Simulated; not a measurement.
# Si5H12O3: molecular dynamics (part 1 of 6)

System: Si5H12O3.
Method: RKS CAM-B3LYP-D4/STO-3G.

It belongs to a series of runs on one base structure; here: dynamics from the start. Figures and captions count atoms from 1; the log counts them from 0 in places.

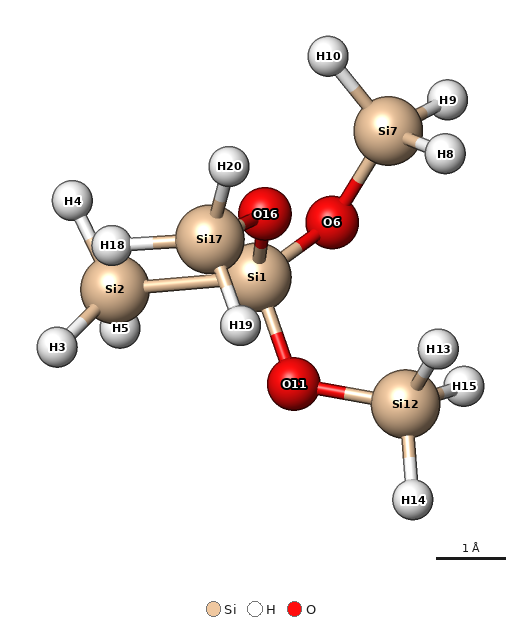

**Figure 1.** The starting structure (ball-and-stick view, seen at a tilt; atoms are numbered from 1 in the order of the input). Bond lengths as drawn: H–Si 1.44 to 1.45 Å, O–Si 1.67 to 1.69 Å and Si–Si 2.26 Å.

## The input
```yaml
crystal:
  periodic: [false, false, false]
  atoms:
    - { symbol: Si, position_ang: [-0.125691, -0.161713, 0.597273] }
    - { symbol: Si, position_ang: [0.287768, 0.190693, 2.793584] }
    - { symbol: H, position_ang: [-0.922363, 0.090402, 3.564811] }
    - { symbol: H, position_ang: [1.2169, -0.786182, 3.295322] }
    - { symbol: H, position_ang: [0.850478, 1.497504, 3.002693] }
    - { symbol: O, position_ang: [1.192444, 0.133812, -0.389262] }
    - { symbol: Si, position_ang: [1.70138, -1.097246, -1.427673] }
    - { symbol: H, position_ang: [0.703563, -1.46974, -2.401428] }
    - { symbol: H, position_ang: [2.826914, -0.545028, -2.136253] }
    - { symbol: H, position_ang: [2.147215, -2.280886, -0.733739] }
    - { symbol: O, position_ang: [-1.38477, 0.851118, 0.169676] }
    - { symbol: Si, position_ang: [-1.735223, 1.140431, -1.454568] }
    - { symbol: H, position_ang: [-1.94575, -0.087674, -2.187251] }
    - { symbol: H, position_ang: [-2.948205, 1.915876, -1.48346] }
    - { symbol: H, position_ang: [-0.688539, 1.881536, -2.118903] }
    - { symbol: O, position_ang: [-0.482428, -1.738128, 0.155059] }
    - { symbol: Si, position_ang: [-1.811203, -2.587388, 0.735116] }
    - { symbol: H, position_ang: [-1.802309, -2.647801, 2.178437] }
    - { symbol: H, position_ang: [-3.056126, -1.983109, 0.32294] }
    - { symbol: H, position_ang: [-1.731656, -3.921178, 0.200826] }
basis:
  gaussian: { orbitals: STO-3G }
hamiltonian:
  xc: cam_b3lyp
  dispersion: d4
md:
  timestep: 0.5
  n_steps: 263
  ensemble: nvt_langevin
  temperature: 400.0
  initial_velocities: maxwell_boltzmann
  seed: 868867
  friction: 0.01
```

Run on 1 thread of Intel Xeon (Sapphire Rapids), 32 GiB of memory available, shared host.

Launch command:
```bash
dft run input.yaml --threads 1 --pin off --max-ram 2048MiB --backend cpu --events-out ev --progress --plain --runs-dir out
```

## Output
```
Engine: dft, x86_64-unknown-linux-gnu
Functional definition: CAM-B3LYP
  parameter alpha = 0.19
  parameter beta = 0.46
  parameter omega = 0.33/bohr
  parameter ac = 0.81
  exchange = (1 - alpha - beta)*b88_x + beta*b88_x_sr(omega) + alpha*exact_x + beta*exact_x_lr(omega)
  correlation = (1 - ac)*vwn5_c + ac*lyp_c
977 factors; integrals over basis functions are off by at most 1.3e-5 eV
399 factors; integrals over basis functions are off by at most 4.4e-7 eV
mean field evaluation 1: about -45174.4464 eV, gradient 4.4e1 eV
mean field evaluation 2: about -45177.4482 eV, gradient 3.6e1 eV
mean field evaluation 4: about -45181.0884 eV, gradient 6.5e-1 eV
mean field evaluation 8: about -45181.0449 eV, gradient 7.1e-3 eV
mean field -45181.04490763 eV, -1660.3727755432 hartree, gradient 1.8e-5 eV, S^2 0.000000; 0 other end points of the search recorded, 0 dependent functions left out
the calculation of the forces begins
reference -45181.04503990 eV, -1660.3727804042 hartree; 53, 53 occupied and 19, 19 virtual orbitals, 977 factors
md step     0: t =     0.00 fs  T =   380.0 K  F+E_penalty+E_count = -45181.68648553 eV  E_kin = 0.982376 eV  (23 SCF iters)
these checks for a lower state are left out or cut short: starts, cluster_reference, orbital_swaps, neighbouring_geometries, increment
977 factors; integrals over basis functions are off by at most 1.2e-5 eV
399 factors; integrals over basis functions are off by at most 4.3e-7 eV
mean field evaluation 16: about -45181.0784 eV, gradient 1.2e-3 eV
mean field -45181.03340163 eV, -1660.3723527055 hartree, gradient 9.6e-6 eV, S^2 0.000000; 0 other end points of the search recorded, 0 dependent functions left out
the calculation of the forces begins
reference -45181.03353399 eV, -1660.3723575695 hartree; 53, 53 occupied and 19, 19 virtual orbitals, 977 factors
md step     1: t =     0.50 fs  T =   386.2 K  F+E_penalty+E_count = -45181.67445885 eV  E_kin = 0.998342 eV  (28 SCF iters, 3 dispersion substeps)
[... from here on the SCF iterations and repeated set-up lines of each step are left out, up to the last step ...]
md step     2: t =     1.00 fs  T =   364.1 K  F+E_penalty+E_count = -45181.64078125 eV  E_kin = 0.941232 eV  (28 SCF iters, 3 dispersion substeps)
md step     3: t =     1.50 fs  T =   321.4 K  F+E_penalty+E_count = -45181.59109791 eV  E_kin = 0.830863 eV  (28 SCF iters, 3 dispersion substeps)
md step     4: t =     2.00 fs  T =   311.5 K  F+E_penalty+E_count = -45181.53281996 eV  E_kin = 0.805260 eV  (28 SCF iters, 3 dispersion substeps)
md step     5: t =     2.50 fs  T =   286.3 K  F+E_penalty+E_count = -45181.47370278 eV  E_kin = 0.740157 eV  (28 SCF iters, 3 dispersion substeps)
md step     6: t =     3.00 fs  T =   264.3 K  F+E_penalty+E_count = -45181.41803042 eV  E_kin = 0.683286 eV  (22 SCF iters, 3 dispersion substeps)
md step     7: t =     3.50 fs  T =   249.8 K  F+E_penalty+E_count = -45181.36648414 eV  E_kin = 0.645666 eV  (22 SCF iters, 3 dispersion substeps)
md step     8: t =     4.00 fs  T =   226.3 K  F+E_penalty+E_count = -45181.32496751 eV  E_kin = 0.585015 eV  (22 SCF iters, 3 dispersion substeps)
md step     9: t =     4.50 fs  T =   213.0 K  F+E_penalty+E_count = -45181.29585575 eV  E_kin = 0.550731 eV  (22 SCF iters, 3 dispersion substeps)
md step    10: t =     5.00 fs  T =   196.0 K  F+E_penalty+E_count = -45181.27574181 eV  E_kin = 0.506748 eV  (22 SCF iters, 3 dispersion substeps)
md step    11: t =     5.50 fs  T =   193.4 K  F+E_penalty+E_count = -45181.26020812 eV  E_kin = 0.499940 eV  (22 SCF iters, 3 dispersion substeps)
md step    12: t =     6.00 fs  T =   181.7 K  F+E_penalty+E_count = -45181.24371650 eV  E_kin = 0.469754 eV  (22 SCF iters, 3 dispersion substeps)
md step    13: t =     6.50 fs  T =   165.3 K  F+E_penalty+E_count = -45181.22724538 eV  E_kin = 0.427220 eV  (22 SCF iters, 3 dispersion substeps)
md step    14: t =     7.00 fs  T =   162.5 K  F+E_penalty+E_count = -45181.21119204 eV  E_kin = 0.420140 eV  (22 SCF iters, 3 dispersion substeps)
md step    15: t =     7.50 fs  T =   163.5 K  F+E_penalty+E_count = -45181.19460831 eV  E_kin = 0.422740 eV  (22 SCF iters, 3 dispersion substeps)
md step    16: t =     8.00 fs  T =   149.7 K  F+E_penalty+E_count = -45181.17899895 eV  E_kin = 0.386943 eV  (22 SCF iters, 3 dispersion substeps)
md step    17: t =     8.50 fs  T =   149.8 K  F+E_penalty+E_count = -45181.16763839 eV  E_kin = 0.387155 eV  (22 SCF iters, 3 dispersion substeps)
md step    18: t =     9.00 fs  T =   151.8 K  F+E_penalty+E_count = -45181.16692007 eV  E_kin = 0.392415 eV  (22 SCF iters, 3 dispersion substeps)
md step    19: t =     9.50 fs  T =   166.9 K  F+E_penalty+E_count = -45181.18164054 eV  E_kin = 0.431361 eV  (24 SCF iters, 3 dispersion substeps)
md step    20: t =    10.00 fs  T =   174.8 K  F+E_penalty+E_count = -45181.21190365 eV  E_kin = 0.451955 eV  (22 SCF iters, 3 dispersion substeps)
md step    21: t =    10.50 fs  T =   196.8 K  F+E_penalty+E_count = -45181.25641775 eV  E_kin = 0.508786 eV  (22 SCF iters, 3 dispersion substeps)
md step    22: t =    11.00 fs  T =   228.4 K  F+E_penalty+E_count = -45181.31021211 eV  E_kin = 0.590407 eV  (22 SCF iters, 3 dispersion substeps)
md step    23: t =    11.50 fs  T =   252.4 K  F+E_penalty+E_count = -45181.36442700 eV  E_kin = 0.652480 eV  (28 SCF iters, 3 dispersion substeps)
md step    24: t =    12.00 fs  T =   272.4 K  F+E_penalty+E_count = -45181.41097898 eV  E_kin = 0.704308 eV  (28 SCF iters, 3 dispersion substeps)
md step    25: t =    12.50 fs  T =   276.4 K  F+E_penalty+E_count = -45181.44378311 eV  E_kin = 0.714466 eV  (28 SCF iters, 3 dispersion substeps)
md step    26: t =    13.00 fs  T =   278.8 K  F+E_penalty+E_count = -45181.46091852 eV  E_kin = 0.720714 eV  (28 SCF iters, 3 dispersion substeps)
md step    27: t =    13.50 fs  T =   276.7 K  F+E_penalty+E_count = -45181.46280331 eV  E_kin = 0.715354 eV  (28 SCF iters, 3 dispersion substeps)
md step    28: t =    14.00 fs  T =   260.5 K  F+E_penalty+E_count = -45181.45248640 eV  E_kin = 0.673367 eV  (28 SCF iters, 3 dispersion substeps)
md step    29: t =    14.50 fs  T =   254.8 K  F+E_penalty+E_count = -45181.43572941 eV  E_kin = 0.658662 eV  (28 SCF iters, 3 dispersion substeps)
md step    30: t =    15.00 fs  T =   256.4 K  F+E_penalty+E_count = -45181.41717819 eV  E_kin = 0.662836 eV  (28 SCF iters, 3 dispersion substeps)
md step    31: t =    15.50 fs  T =   242.4 K  F+E_penalty+E_count = -45181.39969202 eV  E_kin = 0.626778 eV  (28 SCF iters, 3 dispersion substeps)
md step    32: t =    16.00 fs  T =   232.0 K  F+E_penalty+E_count = -45181.38303897 eV  E_kin = 0.599880 eV  (28 SCF iters, 3 dispersion substeps)
md step    33: t =    16.50 fs  T =   231.6 K  F+E_penalty+E_count = -45181.36943121 eV  E_kin = 0.598618 eV  (28 SCF iters, 3 dispersion substeps)
md step    34: t =    17.00 fs  T =   235.5 K  F+E_penalty+E_count = -45181.35704843 eV  E_kin = 0.608823 eV  (28 SCF iters, 3 dispersion substeps)
md step    35: t =    17.50 fs  T =   235.3 K  F+E_penalty+E_count = -45181.34096031 eV  E_kin = 0.608264 eV  (28 SCF iters, 3 dispersion substeps)
md step    36: t =    18.00 fs  T =   230.4 K  F+E_penalty+E_count = -45181.31968087 eV  E_kin = 0.595753 eV  (28 SCF iters, 3 dispersion substeps)
md step    37: t =    18.50 fs  T =   234.2 K  F+E_penalty+E_count = -45181.29380787 eV  E_kin = 0.605582 eV  (24 SCF iters, 3 dispersion substeps)
md step    38: t =    19.00 fs  T =   222.6 K  F+E_penalty+E_count = -45181.26467263 eV  E_kin = 0.575475 eV  (28 SCF iters, 3 dispersion substeps)
md step    39: t =    19.50 fs  T =   216.3 K  F+E_penalty+E_count = -45181.23388259 eV  E_kin = 0.559118 eV  (28 SCF iters, 3 dispersion substeps)
md step    40: t =    20.00 fs  T =   196.2 K  F+E_penalty+E_count = -45181.20427148 eV  E_kin = 0.507096 eV  (28 SCF iters, 3 dispersion substeps)
md step    41: t =    20.50 fs  T =   185.4 K  F+E_penalty+E_count = -45181.17910480 eV  E_kin = 0.479401 eV  (22 SCF iters, 3 dispersion substeps)
md step    42: t =    21.00 fs  T =   193.6 K  F+E_penalty+E_count = -45181.16020870 eV  E_kin = 0.500484 eV  (22 SCF iters, 3 dispersion substeps)
md step    43: t =    21.50 fs  T =   190.6 K  F+E_penalty+E_count = -45181.14680368 eV  E_kin = 0.492702 eV  (22 SCF iters, 3 dispersion substeps)
md step    44: t =    22.00 fs  T =   191.0 K  F+E_penalty+E_count = -45181.13884296 eV  E_kin = 0.493800 eV  (22 SCF iters, 3 dispersion substeps)
md step    45: t =    22.50 fs  T =   183.5 K  F+E_penalty+E_count = -45181.13682765 eV  E_kin = 0.474418 eV  (22 SCF iters, 3 dispersion substeps)
md step    46: t =    23.00 fs  T =   184.8 K  F+E_penalty+E_count = -45181.14148743 eV  E_kin = 0.477738 eV  (22 SCF iters, 3 dispersion substeps)
md step    47: t =    23.50 fs  T =   193.9 K  F+E_penalty+E_count = -45181.15100239 eV  E_kin = 0.501157 eV  (22 SCF iters, 3 dispersion substeps)
md step    48: t =    24.00 fs  T =   211.4 K  F+E_penalty+E_count = -45181.16498942 eV  E_kin = 0.546599 eV  (22 SCF iters, 3 dispersion substeps)
md step    49: t =    24.50 fs  T =   213.1 K  F+E_penalty+E_count = -45181.18298529 eV  E_kin = 0.550824 eV  (22 SCF iters, 3 dispersion substeps)
md step    50: t =    25.00 fs  T =   221.9 K  F+E_penalty+E_count = -45181.20437379 eV  E_kin = 0.573549 eV  (25 SCF iters, 3 dispersion substeps)
md step    51: t =    25.50 fs  T =   231.6 K  F+E_penalty+E_count = -45181.22934932 eV  E_kin = 0.598686 eV  (25 SCF iters, 3 dispersion substeps)
md step    52: t =    26.00 fs  T =   229.9 K  F+E_penalty+E_count = -45181.25578469 eV  E_kin = 0.594281 eV  (25 SCF iters, 3 dispersion substeps)
md step    53: t =    26.50 fs  T =   238.1 K  F+E_penalty+E_count = -45181.27982397 eV  E_kin = 0.615445 eV  (25 SCF iters, 3 dispersion substeps)
md step    54: t =    27.00 fs  T =   246.4 K  F+E_penalty+E_count = -45181.29832817 eV  E_kin = 0.637112 eV  (25 SCF iters, 3 dispersion substeps)
md step    55: t =    27.50 fs  T =   256.3 K  F+E_penalty+E_count = -45181.31045676 eV  E_kin = 0.662612 eV  (25 SCF iters, 3 dispersion substeps)
md step    56: t =    28.00 fs  T =   271.4 K  F+E_penalty+E_count = -45181.32009015 eV  E_kin = 0.701503 eV  (25 SCF iters, 3 dispersion substeps)
md step    57: t =    28.50 fs  T =   263.0 K  F+E_penalty+E_count = -45181.32739979 eV  E_kin = 0.679879 eV  (24 SCF iters, 3 dispersion substeps)
md step    58: t =    29.00 fs  T =   268.2 K  F+E_penalty+E_count = -45181.33150048 eV  E_kin = 0.693392 eV  (28 SCF iters, 3 dispersion substeps)
md step    59: t =    29.50 fs  T =   260.2 K  F+E_penalty+E_count = -45181.33379555 eV  E_kin = 0.672653 eV  (28 SCF iters, 3 dispersion substeps)
md step    60: t =    30.00 fs  T =   258.5 K  F+E_penalty+E_count = -45181.33461852 eV  E_kin = 0.668387 eV  (28 SCF iters, 3 dispersion substeps)
md step    61: t =    30.50 fs  T =   246.7 K  F+E_penalty+E_count = -45181.33258088 eV  E_kin = 0.637746 eV  (28 SCF iters, 3 dispersion substeps)
md step    62: t =    31.00 fs  T =   232.8 K  F+E_penalty+E_count = -45181.32971471 eV  E_kin = 0.601757 eV  (28 SCF iters, 3 dispersion substeps)
md step    63: t =    31.50 fs  T =   226.2 K  F+E_penalty+E_count = -45181.32574304 eV  E_kin = 0.584704 eV  (28 SCF iters, 3 dispersion substeps)
md step    64: t =    32.00 fs  T =   222.6 K  F+E_penalty+E_count = -45181.31706384 eV  E_kin = 0.575501 eV  (28 SCF iters, 3 dispersion substeps)
md step    65: t =    32.50 fs  T =   216.9 K  F+E_penalty+E_count = -45181.30508309 eV  E_kin = 0.560640 eV  (28 SCF iters, 3 dispersion substeps)
md step    66: t =    33.00 fs  T =   214.8 K  F+E_penalty+E_count = -45181.29231946 eV  E_kin = 0.555192 eV  (28 SCF iters, 3 dispersion substeps)
md step    67: t =    33.50 fs  T =   215.7 K  F+E_penalty+E_count = -45181.27829147 eV  E_kin = 0.557602 eV  (28 SCF iters, 3 dispersion substeps)
md step    68: t =    34.00 fs  T =   213.7 K  F+E_penalty+E_count = -45181.26253033 eV  E_kin = 0.552461 eV  (28 SCF iters, 3 dispersion substeps)
md step    69: t =    34.50 fs  T =   215.7 K  F+E_penalty+E_count = -45181.24627455 eV  E_kin = 0.557649 eV  (28 SCF iters, 3 dispersion substeps)
md step    70: t =    35.00 fs  T =   211.0 K  F+E_penalty+E_count = -45181.23021657 eV  E_kin = 0.545460 eV  (28 SCF iters, 3 dispersion substeps)
md step    71: t =    35.50 fs  T =   205.5 K  F+E_penalty+E_count = -45181.21462668 eV  E_kin = 0.531247 eV  (22 SCF iters, 3 dispersion substeps)
md step    72: t =    36.00 fs  T =   194.3 K  F+E_penalty+E_count = -45181.20312922 eV  E_kin = 0.502188 eV  (22 SCF iters, 3 dispersion substeps)
md step    73: t =    36.50 fs  T =   201.2 K  F+E_penalty+E_count = -45181.19861277 eV  E_kin = 0.520109 eV  (22 SCF iters, 3 dispersion substeps)
md step    74: t =    37.00 fs  T =   210.9 K  F+E_penalty+E_count = -45181.20364259 eV  E_kin = 0.545118 eV  (22 SCF iters, 3 dispersion substeps)
md step    75: t =    37.50 fs  T =   216.5 K  F+E_penalty+E_count = -45181.21777895 eV  E_kin = 0.559803 eV  (22 SCF iters, 3 dispersion substeps)
md step    76: t =    38.00 fs  T =   219.9 K  F+E_penalty+E_count = -45181.23520790 eV  E_kin = 0.568513 eV  (24 SCF iters, 3 dispersion substeps)
md step    77: t =    38.50 fs  T =   235.1 K  F+E_penalty+E_count = -45181.25026794 eV  E_kin = 0.607758 eV  (28 SCF iters, 3 dispersion substeps)
md step    78: t =    39.00 fs  T =   243.4 K  F+E_penalty+E_count = -45181.26313839 eV  E_kin = 0.629360 eV  (28 SCF iters, 3 dispersion substeps)
md step    79: t =    39.50 fs  T =   257.3 K  F+E_penalty+E_count = -45181.27574727 eV  E_kin = 0.665062 eV  (28 SCF iters, 3 dispersion substeps)
md step    80: t =    40.00 fs  T =   248.4 K  F+E_penalty+E_count = -45181.28368369 eV  E_kin = 0.642049 eV  (28 SCF iters, 3 dispersion substeps)
md step    81: t =    40.50 fs  T =   247.2 K  F+E_penalty+E_count = -45181.28976665 eV  E_kin = 0.638998 eV  (22 SCF iters, 3 dispersion substeps)
md step    82: t =    41.00 fs  T =   254.2 K  F+E_penalty+E_count = -45181.29714939 eV  E_kin = 0.657095 eV  (22 SCF iters, 3 dispersion substeps)
md step    83: t =    41.50 fs  T =   271.6 K  F+E_penalty+E_count = -45181.30648354 eV  E_kin = 0.702253 eV  (23 SCF iters, 3 dispersion substeps)
md step    84: t =    42.00 fs  T =   268.4 K  F+E_penalty+E_count = -45181.31875772 eV  E_kin = 0.693914 eV  (28 SCF iters, 3 dispersion substeps)
md step    85: t =    42.50 fs  T =   278.2 K  F+E_penalty+E_count = -45181.33363783 eV  E_kin = 0.719109 eV  (28 SCF iters, 3 dispersion substeps)
md step    86: t =    43.00 fs  T =   281.4 K  F+E_penalty+E_count = -45181.35028060 eV  E_kin = 0.727601 eV  (28 SCF iters, 3 dispersion substeps)
md step    87: t =    43.50 fs  T =   301.2 K  F+E_penalty+E_count = -45181.36721030 eV  E_kin = 0.778657 eV  (28 SCF iters, 3 dispersion substeps)
md step    88: t =    44.00 fs  T =   307.7 K  F+E_penalty+E_count = -45181.38260329 eV  E_kin = 0.795523 eV  (28 SCF iters, 3 dispersion substeps)
md step    89: t =    44.50 fs  T =   323.3 K  F+E_penalty+E_count = -45181.39485810 eV  E_kin = 0.835845 eV  (28 SCF iters, 3 dispersion substeps)
md step    90: t =    45.00 fs  T =   313.7 K  F+E_penalty+E_count = -45181.40121227 eV  E_kin = 0.810976 eV  (28 SCF iters, 3 dispersion substeps)
md step    91: t =    45.50 fs  T =   322.6 K  F+E_penalty+E_count = -45181.40124111 eV  E_kin = 0.833980 eV  (28 SCF iters, 3 dispersion substeps)
md step    92: t =    46.00 fs  T =   302.8 K  F+E_penalty+E_count = -45181.39474892 eV  E_kin = 0.782841 eV  (28 SCF iters, 3 dispersion substeps)
md step    93: t =    46.50 fs  T =   280.2 K  F+E_penalty+E_count = -45181.37874527 eV  E_kin = 0.724270 eV  (28 SCF iters, 3 dispersion substeps)
md step    94: t =    47.00 fs  T =   264.1 K  F+E_penalty+E_count = -45181.35602240 eV  E_kin = 0.682701 eV  (25 SCF iters, 3 dispersion substeps)
md step    95: t =    47.50 fs  T =   266.4 K  F+E_penalty+E_count = -45181.33215527 eV  E_kin = 0.688640 eV  (28 SCF iters, 3 dispersion substeps)
md step    96: t =    48.00 fs  T =   260.9 K  F+E_penalty+E_count = -45181.30792679 eV  E_kin = 0.674463 eV  (28 SCF iters, 3 dispersion substeps)
md step    97: t =    48.50 fs  T =   254.1 K  F+E_penalty+E_count = -45181.28509124 eV  E_kin = 0.656964 eV  (28 SCF iters, 3 dispersion substeps)
md step    98: t =    49.00 fs  T =   245.7 K  F+E_penalty+E_count = -45181.26732225 eV  E_kin = 0.635295 eV  (28 SCF iters, 3 dispersion substeps)
md step    99: t =    49.50 fs  T =   245.5 K  F+E_penalty+E_count = -45181.25737133 eV  E_kin = 0.634668 eV  (28 SCF iters, 3 dispersion substeps)
md step   100: t =    50.00 fs  T =   240.5 K  F+E_penalty+E_count = -45181.25608650 eV  E_kin = 0.621624 eV  (28 SCF iters, 3 dispersion substeps)
```

Run time: the CAM-B3LYP-D4/STO-3G dynamics run behind this (20 atoms in its input) took 34 min on one thread of Intel Xeon Platinum 8488C (Sapphire Rapids). The machine was shared, and the program was a development build.
